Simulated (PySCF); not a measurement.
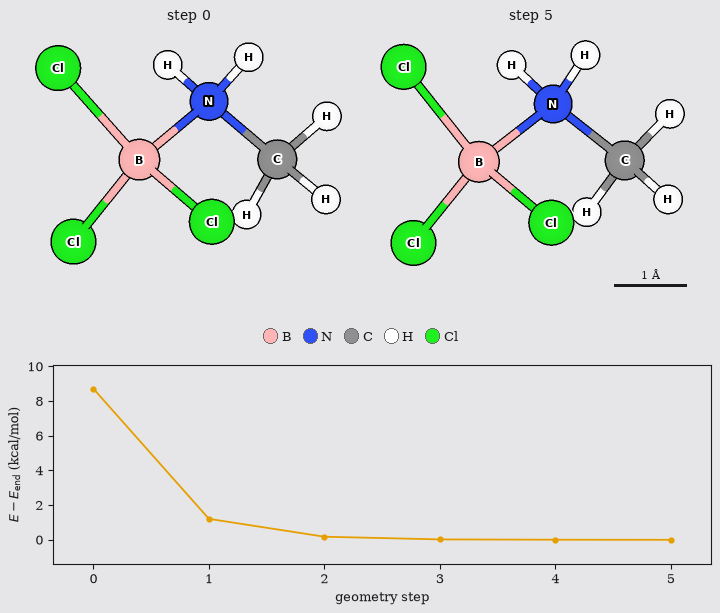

First and last geometry of a relaxation of CH5BCl3N, with the history of the run. Style: ball-and-stick. Shown from a free direction.

The start comes from GFN2-xTB. Its atoms were then displaced at random by about 0.03 Å.

All numbers below come from PySCF 2.14.0, density-fitted response routines, PBE0-D3(BJ)/def2-SVP geometry optimisation, gas phase. 

### What do the curves and the structures tell?

It converged. The largest move after the best rigid fit is that of an H atom, 0.085 Å. Largest moves by element: H 0.085 Å, Cl 0.084 Å, B 0.079 Å, C 0.078 Å, N 0.048 Å. Some distances before and after: B–Cl 1.745 → 1.830 Å, B–Cl 1.907 → 1.829 Å, C–H 1.167 → 1.096 Å, H–N 1.060 → 1.024 Å. Among the angles between lasting bonds that change: H–N–H 113.8° → 105.9°, N–C–H 114.8° → 108.1°, Cl–B–Cl 119.5° → 113.1°. Over 5 geometry steps the energy falls by 8.71 kcal/mol.

Time and hardware: the PBE0-D3(BJ)/def2-SVP geometry optimisation behind this (11 atoms in its input) needed 80 s (wall time) on one thread of AMD EPYC, with a peak memory of 0.49 GiB. The host was shared with other jobs.
